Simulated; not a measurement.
# Scatterers in a linear Al chain, part 4 of 5

Which defect blocks the current most, and in which spin?

DFT LDA, plane waves, PAW; relaxation of a chain's period (the session's first sound run).

So far, conductance of the junction (G₀): step 5 (transmission, 15 atoms, spin none, defect H placed at the …) 1.53.

**7. Relaxing the junction, 14 atoms, spin collinear, defect one Al replaced by Ni**

This step: DFT LDA, plane waves, PAW; relaxation of a junction in a chain, ends held.

System of this step: linear Al chain, one Al replaced by Ni. The cell holds 14 atoms: 13 Al and 1 Ni. Cell: a = 7.500 Å, b = 7.500 Å, c = 33.508 Å, α = 90.0°, β = 90.0°, γ = 90.0°. Regions: held atoms, 7 atoms (7 Al); free atoms, 7 atoms (6 Al and 1 Ni). Vacuum lies along a and b. The structure's axis is c.

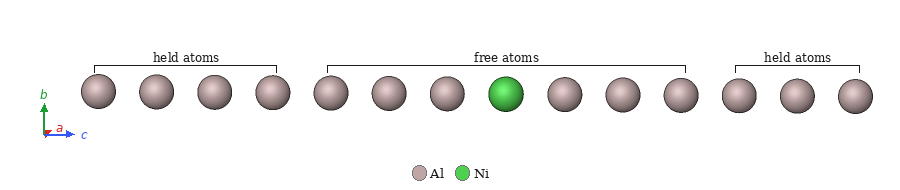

The cell of this step (aluminium light grey, nickel green).

7 atoms at the defect are free to relax, while 7 stay where the perfect chain has them, so that the ends still repeat as a lead.

input.yaml

```yaml
crystal:
  lattice:
    - [7.5, 0.0, 0.0]
    - [0.0, 7.5, 0.0]
    - [0.0, 0.0, 33.507671402]
  atoms:
    - { symbol: Al, position: [0.5, 0.5, 0.0] }
    - { symbol: Al, position: [0.5, 0.5, 0.071313459] }
    - { symbol: Al, position: [0.5, 0.5, 0.142626918] }
    - { symbol: Al, position: [0.5, 0.5, 0.213940378] }
    - { symbol: Al, position: [0.5, 0.5, 0.285253837] }
    - { symbol: Al, position: [0.5, 0.5, 0.356567296] }
    - { symbol: Al, position: [0.5, 0.5, 0.427880755] }
    - { symbol: Ni, position: [0.5, 0.5, 0.5], spin: 1.0 }
    - { symbol: Al, position: [0.5, 0.5, 0.572119245] }
    - { symbol: Al, position: [0.5, 0.5, 0.643432704] }
    - { symbol: Al, position: [0.5, 0.5, 0.714746163] }
    - { symbol: Al, position: [0.5, 0.5, 0.786059622] }
    - { symbol: Al, position: [0.5, 0.5, 0.857373082] }
    - { symbol: Al, position: [0.5, 0.5, 0.928686541] }
magnetization:
  spin_polarized: true
kpoints:
  mp_grid: { grid: [1, 1, 2] }
scf:
  occupations: { method: fermi_dirac, width: 0.05 }
hamiltonian:
  xc: lda
relax:
  constraints: [{ sites: [0, 1, 2, 3, 11, 12, 13] }]
  f_tol: 0.03
  max_steps: 40
```

Started as:

```bash
$ dft run input.yaml --threads 4 --pin off --max-ram 8192MiB --backend cpu --events-out ev --progress --plain --runs-dir out
```

Numbers of over 12 decimals in the logs are rounded to 6 here.

What it wrote:

```text
[...]
Crystal: 14 atoms, lattice volume = 1884.807 Å³
Basis set: ecut = 420 eV, 36863 PW (Γ)
Bands: 43, of which v1, the nominal top of the filled ones, is band 29 counted from 1 (28 counted from 0)
Symmetry: 16 space group operations
[...]
k-points: 2
[...]
Starting moments: Σ|m| = 1 μB on 1 of 14 sites
[...]
SCF iter   1: F=—  HF=-12409.814675 eV  |F-HF|=—  |Δ(HF+E_count)|=         —  Δρ=1.58e-2 (↑1.06e-2 ↓1.58e-2)  dr2=1.69e1  dr2_m=2.21e-1  M=0.526 μB ∫|m|=0.871 μB  β_m=0.30  ethr=3.10e-3  ⟨swp⟩=8.2  Hψ=911  notcnv=0
[...]
spin=Collinear: Resta preconditioning applied to the charge; magnetization (m = ρ↑ − ρ↓) channel mixes plain (no charge-response kernel on spin).
SCF iter   2: F=—  HF=-12411.421262 eV  |F-HF|=—  |Δ(HF+E_count)|=    1.61e0  Δρ=1.01e-2 (↑8.84e-3 ↓1.01e-2)  dr2=8.27e0  dr2_m=7.87e-2  M=0.911 μB ∫|m|=1.212 μB  β_m=0.30  ethr=3.10e-3  ⟨swp⟩=4.0  Hψ=499  notcnv=0
[...]
spin=Collinear: LDOS preconditioning applied to the charge; magnetization (m = ρ↑ − ρ↓) channel mixes plain (no charge-response kernel on spin).
SCF iter   3: F=—  HF=-12409.905479 eV  |F-HF|=—  |Δ(HF+E_count)|=    1.52e0  Δρ=4.13e-3 (↑4.13e-3 ↓4.04e-3)  dr2=2.96e0  dr2_m=1.94e-2  M=0.771 μB ∫|m|=1.141 μB  β_m=0.54  ethr=3.10e-3  ⟨swp⟩=2.0  Hψ=305  notcnv=0  defer=2
[...]
SCF iter  48: F=-12409.553104 eV  HF=-12409.553105 eV  |F-HF|=6.41e-7  |Δ(HF+E_count)|=   9.19e-9  Δρ=4.85e-6 (↑1.33e-7 ↓4.85e-6)  dr2=6.81e-7  dr2_m=9.96e-8  M=1.789 μB ∫|m|=4.045 μB  ethr=6.46e-11  ⟨swp⟩=1.0  Hψ=407  notcnv=0
at 11 of the mixer's solves, the last at iteration 46, it left a direction of its history that read negative out of its fit and stepped the other way along it
SCF 1 converged in 48 iterations: F = -12409.553104 eV  dr2 = 6.81e-7
[...]
relax step   1: F+E_penalty+E_count = -12409.55310442 eV  Δ(F+E_penalty+E_count) = +0.000e0 eV  max|allowed force component| = 2.170e0 eV/Å  Δτ_max = 0.0000 Å  (48 SCF iters, dr2 threshold 2.25e-5 eV, accepted)
[...]
Starting moments: Σ|m| = 1 μB on 1 of 14 sites; this step starts from the density that it was given
[...]
SCF iter  12: F=-12409.920952 eV  HF=-12409.920958 eV  |F-HF|=5.68e-6  |Δ(HF+E_count)|=   1.42e-7  Δρ=1.45e-5 (↑9.43e-7 ↓1.45e-5)  dr2=6.04e-6  dr2_m=8.25e-7  M=1.698 μB ∫|m|=3.967 μB  ethr=1.74e-8  ⟨swp⟩=1.5  Hψ=376  notcnv=0
SCF 2 converged in 12 iterations: F = -12409.920952 eV  dr2 = 6.04e-6
relax step   2: F+E_penalty+E_count = -12409.92095197 eV  Δ(F+E_penalty+E_count) = -3.678e-1 eV  max|allowed force component| = 7.610e-1 eV/Å  Δτ_max = 0.1353 Å  (12 SCF iters, dr2 threshold 1.00e-4 eV, accepted)
SCF iter   1: F=—  HF=-12409.959613 eV  |F-HF|=—  |Δ(HF+E_count)|=         —  Δρ=8.82e-4 (↑6.18e-4 ↓8.82e-4)  dr2=1.38e-1  dr2_m=5.69e-3  M=1.698 μB ∫|m|=3.881 μB  β_m=0.30  ethr=2.47e-3  ⟨swp⟩=3.5  Hψ=372  notcnv=0  defer=2
[...]
SCF iter  10: F=-12409.968326 eV  HF=-12409.968326 eV  |F-HF|=8.75e-7  |Δ(HF+E_count)|=   8.62e-8  Δρ=4.84e-6 (↑1.33e-6 ↓4.84e-6)  dr2=9.32e-7  dr2_m=6.52e-8  M=1.652 μB ∫|m|=3.914 μB  ethr=6.76e-9  ⟨swp⟩=1.2  Hψ=361  notcnv=0
SCF 3 converged in 10 iterations: F = -12409.968326 eV  dr2 = 9.32e-7
relax step   3: F+E_penalty+E_count = -12409.96832554 eV  Δ(F+E_penalty+E_count) = -4.737e-2 eV  max|allowed force component| = 6.539e-2 eV/Å  Δτ_max = 0.0718 Å  (10 SCF iters, dr2 threshold 3.62e-5 eV, accepted)
SCF iter   1: F=—  HF=-12409.968942 eV  |F-HF|=—  |Δ(HF+E_count)|=         —  Δρ=6.37e-5 (↑6.37e-5 ↓6.09e-5)  dr2=6.71e-4  dr2_m=5.53e-6  M=1.641 μB ∫|m|=3.907 μB  β_m=0.65  ethr=4.00e-5  ⟨swp⟩=2.0  Hψ=349  notcnv=0  defer=1
[...]
SCF iter  11: F=-12409.968853 eV  HF=-12409.968853 eV  |F-HF|=5.19e-9  |Δ(HF+E_count)|=   1.28e-9  Δρ=4.09e-7 (↑5.83e-8 ↓4.09e-7)  dr2=5.49e-9  dr2_m=5.67e-10  M=1.647 μB ∫|m|=3.905 μB  ethr=4.20e-12  ⟨swp⟩=1.2  Hψ=395  notcnv=0
SCF 4 converged in 11 iterations: F = -12409.968853 eV  dr2 = 5.49e-9
relax step   4: F+E_penalty+E_count = -12409.96885322 eV  Δ(F+E_penalty+E_count) = -5.277e-4 eV  max|allowed force component| = 1.806e-3 eV/Å  Δτ_max = 0.0071 Å  (11 SCF iters, accepted)
SCF converged after 11 iterations
Magnetization: 1.6470 μB (29.3235 up, 27.6765 down)
Absolute magnetization: 3.9118 μB (∫|ρ↑−ρ↓|, with the PAW one-centre terms)
[...]
Per-site moments (μB) at R_I (Å): [(0.058865, 0.985689), (0.010190, 0.985689), (-0.066216, 0.985689), (-0.043018, 0.985689), (0.069749, 0.992574), (0.105246, 0.994710), (0.013996, 0.914324), (0.230408, 0.914324), (0.013996, 0.914324), (0.105246, 0.994710), (0.069749, 0.992574), (-0.043018, 0.985689), (-0.066216, 0.985689), (0.010190, 0.985689)]
Free energy (F): -12409.968853 eV
[...]
Internal energy: -12409.803688 eV  (E = F + TS)
E sigma→0 (E₀):  -12409.886270 eV
Entropy (-TS):   -0.165165 eV (-11.798 meV/atom)
Fermi energy:    -2.553447 eV
[...]
--- Forces (eV/Å), atoms counted from 1 ---
  atom   1  Al     0.00000000     0.00000000     0.00000000
  atom   2  Al     0.00000000     0.00000000    -0.06013972
  atom   3  Al     0.00000000    -0.00000000    -0.00806438
  atom   4  Al     0.00000000     0.00000000     0.06833656
  atom   5  Al     0.00000000     0.00000000    -0.00180564
  atom   6  Al     0.00000000     0.00000000     0.00164281
  atom   7  Al    -0.00000000     0.00000000     0.00099480
  atom   8  Ni    -0.00000000    -0.00000000     0.00000000
  atom   9  Al    -0.00000000     0.00000000    -0.00099480
  atom  10  Al     0.00000000     0.00000000    -0.00164281
  atom  11  Al     0.00000000     0.00000000     0.00180564
  atom  12  Al     0.00000000     0.00000000    -0.06833656
  atom  13  Al     0.00000000     0.00000000     0.00806438
  atom  14  Al     0.00000000    -0.00000000     0.06013972
  max |Σ_I F_I| component: 1.34e-24 eV/Å
--- Relaxed structure (4 steps of the walk, 4 accepted, 0 SCFs on fresh bases) ---
  F+E_penalty+E_count = -12409.96885322 eV   max|allowed force component| = 1.806e-3 eV/Å
  atoms:
    - { symbol: Al, position: [0.5, 0.5, 0.0] }
    - { symbol: Al, position: [0.5, 0.5, 0.071313459] }
    - { symbol: Al, position: [0.5, 0.5, 0.142626918] }
    - { symbol: Al, position: [0.5, 0.5, 0.213940] }
    - { symbol: Al, position: [0.5, 0.5, 0.285752] }
    - { symbol: Al, position: [0.5, 0.5, 0.357718] }
    - { symbol: Al, position: [0.5, 0.5, 0.433850] }
    - { symbol: Ni, position: [0.5, 0.5, 0.5] }
    - { symbol: Al, position: [0.5, 0.5, 0.566150] }
    - { symbol: Al, position: [0.5, 0.5, 0.642282] }
    - { symbol: Al, position: [0.5, 0.5, 0.714248] }
    - { symbol: Al, position: [0.5, 0.5, 0.786060] }
    - { symbol: Al, position: [0.5, 0.5, 0.857373] }
    - { symbol: Al, position: [0.5, 0.5, 0.928686541] }
```

Elapsed: 41 s, on 4 threads of AMD EPYC 9B14 (Zen 4), shared host; peak memory 2.1 GiB; 2.5 min of CPU time.

Step by step:

```tsv
step	energy less that of the first step (eV)	largest force component (eV/Å)
1	0.0000	2.1697
2	-0.3678	0.7610
3	-0.4152	0.0654
4	-0.4157	0.0018
```

The run keeps the 16 symmetry operations that it works with, so distortions that break them were not tested.

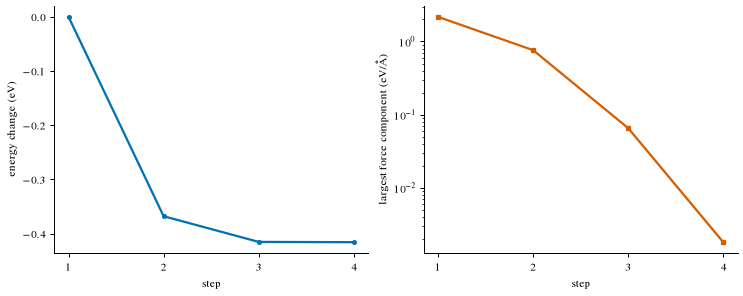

Energy and largest force along the relaxation.

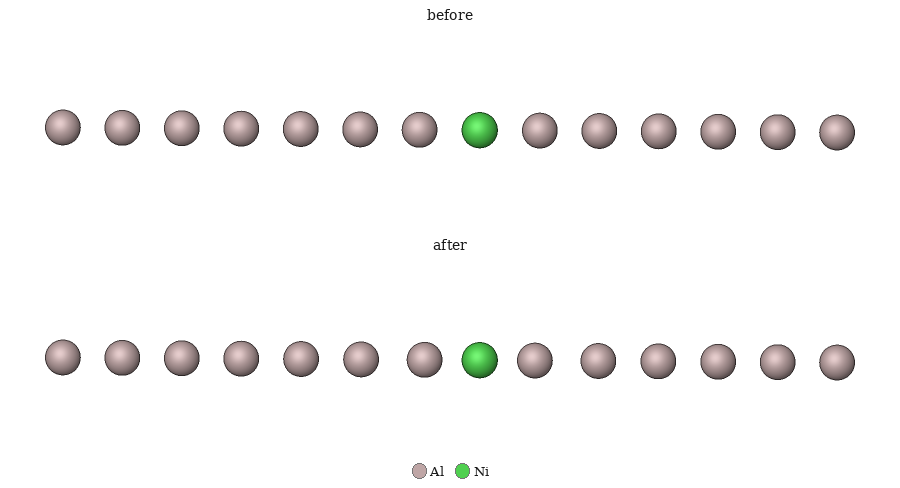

The structure before and after the relaxation, drawn at the same scale.

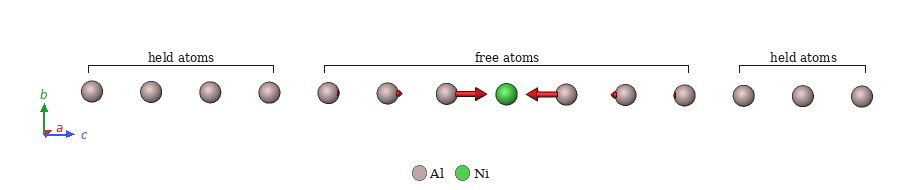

Displacements in the relaxation, exaggerated; the longest in the cell stands for 0.20 Å.

The atoms that moved most (Å):

```tsv
atom	dx	dy	dz	length
Al7	0.000	0.000	0.200	0.200
Al9	0.000	0.000	-0.200	0.200
Al6	0.000	0.000	0.039	0.039
Al10	0.000	0.000	-0.039	0.039
Al5	0.000	0.000	0.017	0.017
Al11	0.000	0.000	-0.017	0.017
```

The relaxed structure:

```cif
data_structure
_symmetry_space_group_name_H-M 'P 1'
_symmetry_Int_Tables_number 1
_cell_length_a 7.5000
_cell_length_b 7.5000
_cell_length_c 33.5077
_cell_angle_alpha 90.000
_cell_angle_beta 90.000
_cell_angle_gamma 90.000
_cell_volume 1884.81
loop_
_atom_site_label
_atom_site_type_symbol
_atom_site_fract_x
_atom_site_fract_y
_atom_site_fract_z
_atom_site_occupancy
Al1 Al 0.50000 0.50000 0.00000 1
Al2 Al 0.50000 0.50000 0.07131 1
Al3 Al 0.50000 0.50000 0.14263 1
Al4 Al 0.50000 0.50000 0.21394 1
Al5 Al 0.50000 0.50000 0.28575 1
Al6 Al 0.50000 0.50000 0.35772 1
Al7 Al 0.50000 0.50000 0.43385 1
Ni8 Ni 0.50000 0.50000 0.50000 1
Al9 Al 0.50000 0.50000 0.56615 1
Al10 Al 0.50000 0.50000 0.64228 1
Al11 Al 0.50000 0.50000 0.71425 1
Al12 Al 0.50000 0.50000 0.78606 1
Al13 Al 0.50000 0.50000 0.85737 1
Al14 Al 0.50000 0.50000 0.92869 1
```

This step gave:

```yaml
energy_at_zero_smearing: -12409.8863 eV
total_moment: 1.647 μB
absolute_moment: 3.912 μB
```

Site moment by atom:

```tsv
atom	site moment (μB)
Al1	0.059
Al2	0.010
Al3	-0.066
Al4	-0.043
Al5	0.070
Al6	0.105
Al7	0.014
Ni8	0.230
Al9	0.014
Al10	0.105
Al11	0.070
Al12	-0.043
Al13	-0.066
Al14	0.010
```

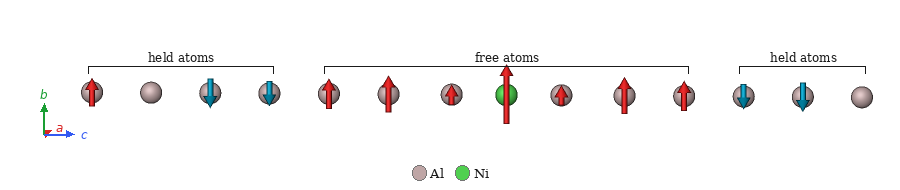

Site moment as arrows, the longest 0.230 μB. Up and down stand for the sign. Arrows give size and sign along the axis of quantisation, drawn up and down the page. Each arrow also spans its atom, so small moments look longer than they are. The two directions have two colours.

The largest force component on a free atom ends at 0.002 eV/Å, under the limit of 0.03. Ni ends nearest to Al at 2.22 Å and Al at 2.22 Å; its sphere holds +0.23 μB.

**8. Transmission between the leads, 14 atoms, spin collinear, defect one Al replaced by Ni**

This step: DFT LDA, plane waves, PAW; transmission of a junction in a chain.

The transmission is computed for this geometry, now with spin, unlike the transmission run before, since moments are present or seeded here.

input.yaml

```yaml
crystal:
  lattice:
    - [7.5, 0.0, 0.0]
    - [0.0, 7.5, 0.0]
    - [0.0, 0.0, 33.507671402]
  atoms:
    - { symbol: Al, position: [0.5, 0.5, 0.0] }
    - { symbol: Al, position: [0.5, 0.5, 0.071313459] }
    - { symbol: Al, position: [0.5, 0.5, 0.142626918] }
    - { symbol: Al, position: [0.5, 0.5, 0.213940378] }
    - { symbol: Al, position: [0.5, 0.5, 0.2857519892], spin: 0.21 }
    - { symbol: Al, position: [0.5, 0.5, 0.3577181765], spin: 0.32 }
    - { symbol: Al, position: [0.5, 0.5, 0.4338496574] }
    - { symbol: Ni, position: [0.5, 0.5, 0.5], spin: 0.69 }
    - { symbol: Al, position: [0.5, 0.5, 0.5661503426] }
    - { symbol: Al, position: [0.5, 0.5, 0.6422818235], spin: 0.32 }
    - { symbol: Al, position: [0.5, 0.5, 0.7142480108], spin: 0.21 }
    - { symbol: Al, position: [0.5, 0.5, 0.786059622] }
    - { symbol: Al, position: [0.5, 0.5, 0.857373082] }
    - { symbol: Al, position: [0.5, 0.5, 0.928686541] }
magnetization:
  spin_polarized: true
kpoints:
  mp_grid: { grid: [1, 1, 4] }
scf:
  occupations: { method: fermi_dirac, width: 0.05 }
hamiltonian:
  xc: lda
output:
  transmission:
    e_range: [-2, 2]
    de: 0.035
    kmesh: [1, 1]
    reduced_basis: true
    leads: [[13, 0]]
  dos: { projected: true, e_range: [-4, 3] }
  write_potential: true
  write_density: true
  volumetric_format: npy
```

What it wrote:

```text
[...]
Crystal: 14 atoms, lattice volume = 1884.807 Å³
Basis set: ecut = 420 eV, 36863 PW (Γ)
Bands: 44, of which v1, the nominal top of the filled ones, is band 29 counted from 1 (28 counted from 0)
Symmetry: 16 space group operations
[...]
k-points: 3 of 4
[...]
Starting moments: Σ|m| = 1.75 μB on 5 of 14 sites
[...]
SCF iter   1: F=—  HF=-12407.587249 eV  |F-HF|=—  |Δ(HF+E_count)|=         —  Δρ=1.94e-2 (↑1.05e-2 ↓1.94e-2)  dr2=3.10e1  dr2_m=5.43e-1  M=0.963 μB ∫|m|=1.113 μB  β_m=0.30  ethr=3.10e-3  ⟨swp⟩=7.5  Hψ=1362  notcnv=0
[...]
SCF iter  21: F=-12409.968905 eV  HF=-12409.968905 eV  |F-HF|=1.26e-9  |Δ(HF+E_count)|=  1.82e-11  Δρ=1.93e-7 (↑6.41e-8 ↓1.93e-7)  dr2=1.29e-9  dr2_m=8.14e-11  M=1.608 μB ∫|m|=3.889 μB  ethr=8.26e-12  ⟨swp⟩=2.0  Hψ=373  notcnv=0
SCF 1 converged in 21 iterations: F = -12409.968905 eV  dr2 = 1.29e-9
[...]
transmission: 84 of 504 steps passed
transmission: 126 of 504 steps passed
[...]
transmission: 504 of 504 steps passed
[...]
SCF converged after 21 iterations
Magnetization: 1.6082 μB (29.3041 up, 27.6959 down)
Absolute magnetization: 3.8953 μB (∫|ρ↑−ρ↓|, with the PAW one-centre terms)
[...]
Per-site moments (μB) at R_I (Å): [(0.058314, 0.985689), (0.00951782, 0.985689), (-0.066796, 0.985689), (-0.043212, 0.985689), (0.069335, 0.992574), (0.104372, 0.994710), (0.013639, 0.914324), (0.230779, 0.914324), (0.013639, 0.914324), (0.104372, 0.994710), (0.069335, 0.992574), (-0.043212, 0.985689), (-0.066796, 0.985689), (0.00951782, 0.985689)]
Free energy (F): -12409.968905 eV
[...]
Internal energy: -12409.803177 eV  (E = F + TS)
E sigma→0 (E₀):  -12409.886041 eV
Entropy (-TS):   -0.165728 eV (-11.838 meV/atom)
Fermi energy:    -2.553523 eV
[...]
--- Band table (eV; the first three rows and the last of 6) ---
  k-point 0 ↑: bands = [... 25 lower, -2.8520, -2.8520, -2.8052, -2.8052, -2.4307, -2.4307, -2.2512, -2.2512, ... 11 higher]
  k-point 1 ↑: bands = [... 25 lower, -2.8812, -2.8812, -2.7725, -2.7725, -2.4705, -2.4705, -2.1898, -2.1898, ... 11 higher]
  k-point 2 ↑: bands = [... 25 lower, -2.9045, -2.9045, -2.7480, -2.7480, -2.5030, -2.5030, -2.1164, -2.1164, ... 11 higher]
  k-point 2 ↓: bands = [... 25 lower, -2.6710, -2.6595, -2.5105, -2.5105, -2.4151, -2.4151, -2.0123, -2.0123, ... 11 higher]
--- Transmission ---
  basis      : 497 plane waves across, 42 finite elements along
  points     : 1, standing for a mesh of 1 x 1
[...]
filled         : 10.9 meV over the level at which it is neutral
    channels       : 2.000000e0 up, 2.000000e0 down
[...]
junction   : crystal 0 to crystal 0, 0.50 to 31.61 Å
    transmission   : 1.615958e-1 up, 1.867297e-1 down
    error estimate : 4.741020e-5 up, 1.023978e-4 down from the reduction of the transverse basis, at the most 2.494612e-3 at -0.355000 eV
    conductance    : 3.0961e13 S/m² at 300 K (3.1518e13 on every other energy)
[...]
resistance     : 2.8473e-2 Ω µm² beyond half of each lead's own
```

The job ended after 48 s (4 threads; peak memory 2.6 GiB; 2.8 min of CPU time).

Numbers from this step:

* energy at zero smearing: -12409.8860 eV
* total moment: 1.608 μB
* absolute moment: 3.895 μB
* transmission at the energy nearest the Fermi level, spin up: 0.1616
* transmission at the energy nearest the Fermi level, spin down: 0.1867
* channels at the energy nearest the Fermi level, spin up: 2
* channels at the energy nearest the Fermi level, spin down: 2
* step of the lead's Hamiltonian: 118.2 meV
* conductance of the junction: 0.2248 G₀

The transmission by energy, zero at the Fermi level:

```tsv
energy (eV)	spin up	spin down
-2.0000	0.994	0.964
-1.7550	0.924	0.990
-1.5100	0.695	0.688
-1.2650	0	0.161
-0.9850	0	0
-0.7400	0	0
-0.4950	1.6e-4	0
-0.3200	1.98	0
-0.2500	0.546	0.00118
-0.0050	0.162	0.187
0.2400	0.642	1.30
0.4850	1.00	1.23
0.7650	1.18	1.31
1.0100	1.74	1.94
1.2550	2.27	2.08
1.5000	2.51	2.20
1.7450	2.56	2.25
```

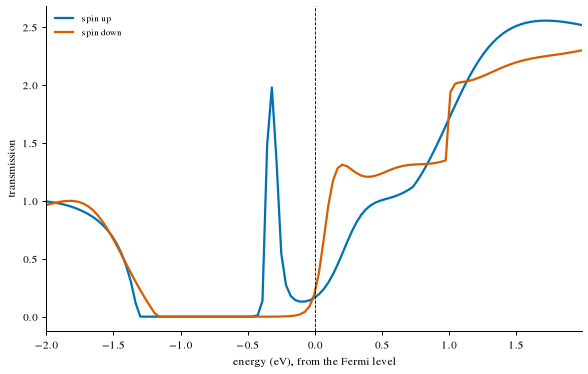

Transmission, plotted against energy.

Table of open channels of the lead by energy, zero at the Fermi level:

```tsv
energy (eV)	spin up	spin down
-2.000	1	1
-1.790	1	1
-1.615	1	1
-1.405	1	1
-1.195	0	1
-0.985	0	0
-0.810	0	0
-0.600	0	0
-0.390	2	0
-0.215	2	2
-0.005	2	2
0.205	2	2
0.415	2	2
0.590	2	2
0.800	3	2
1.010	3	3
1.185	3	3
1.395	3	3
1.605	3	3
1.815	3	3
```

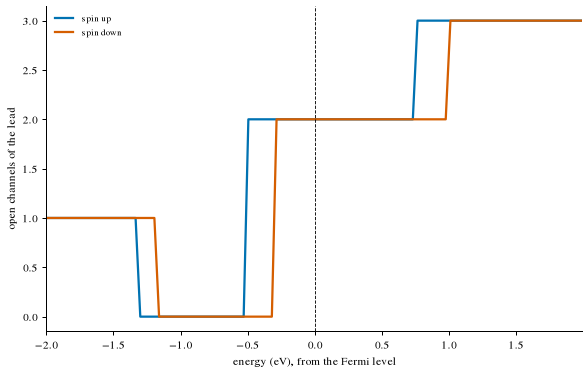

Open channels of the lead, plotted against energy.

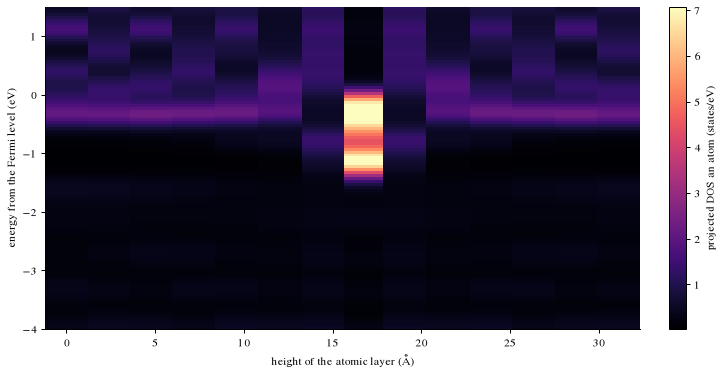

Projected DOS an atom over height of the atomic layer and energy from the Fermi level. Layers: Al Al Al Al Al Al Al Ni Al Al Al Al Al Al (hydrogen named only where alone); broadened by a Gaussian of 0.15 eV, since few k-points sample the long cell.

The conductance is 0.225 G₀, with 2 spin-up and 2 spin-down channels open in the lead; the transmission at the nearest energy alone would give 0.174 G₀, so T(E) varies within the thermal window. The lead's Hamiltonian steps by 118.2 meV, which the program calls too much for a lead. The largest term of the program's error estimate is 257 %.

(Continued in part 5 of 5.)

[Logs are printed without paths, hosts, clocks, repeated set-up lines and the standing remarks that a program may print on its own settings, such as how far it seeks lower states.]

[Hosts, paths, dates, database ids (printed as entryN), source tags and the programs' standing remarks are cut or masked in the printed files.]
